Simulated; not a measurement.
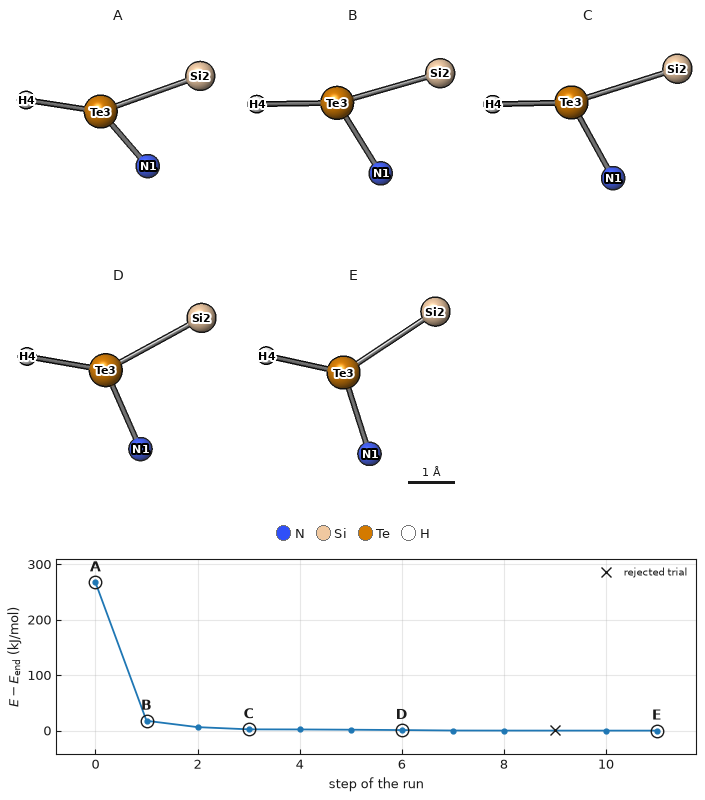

Frames of a relaxation of SiNHTe, marked on the history of the run. Style: ball-and-stick. Shown face on.

These are results of RKS PBE-D4/def2-SVP, not measurements. Settings: force threshold 0.03 eV/Å; at most 250 steps.

Question: Describe the path.

Answer: After 10 accepted moves (11 points after the start) the energy has fallen by 267.2 kJ/mol. Largest force component: 16 eV/Å at the start, 0.012 eV/Å at the end. The line search rejected the trial step at point 9 of the run, counted from 0. The largest move after the best rigid fit is that of N1, 0.68 Å. Largest moves by element: N 0.68 Å, Si 0.54 Å, Te 0.18 Å, H 0.15 Å. Some distances before and after: N1–Si2 2.319 → 3.486 Å, N1–Te3 1.623 → 1.919 Å, Si2–Te3 2.352 → 2.447 Å, Te3–H4 1.690 → 1.774 Å. Bond angles that change, for instance: N1–Te3–Si2 68.6° → 105.3°, N1–Te3–H4 140.0° → 120.8°, Si2–Te3–H4 151.4° → 133.8°. The run took 15 s on 2 threads of Arm Neoverse V2, on a shared host. From step 0 to 1: Te3 moves most (0.20 Å), energy −249.5 kJ/mol. From step 1 to 3: N1 moves most (0.12 Å), energy −15.4 kJ/mol. From step 3 to 6: Si2 moves most (0.27 Å), energy −1.31 kJ/mol. From step 6 to 11: N1 moves most (0.16 Å), energy −1.01 kJ/mol.
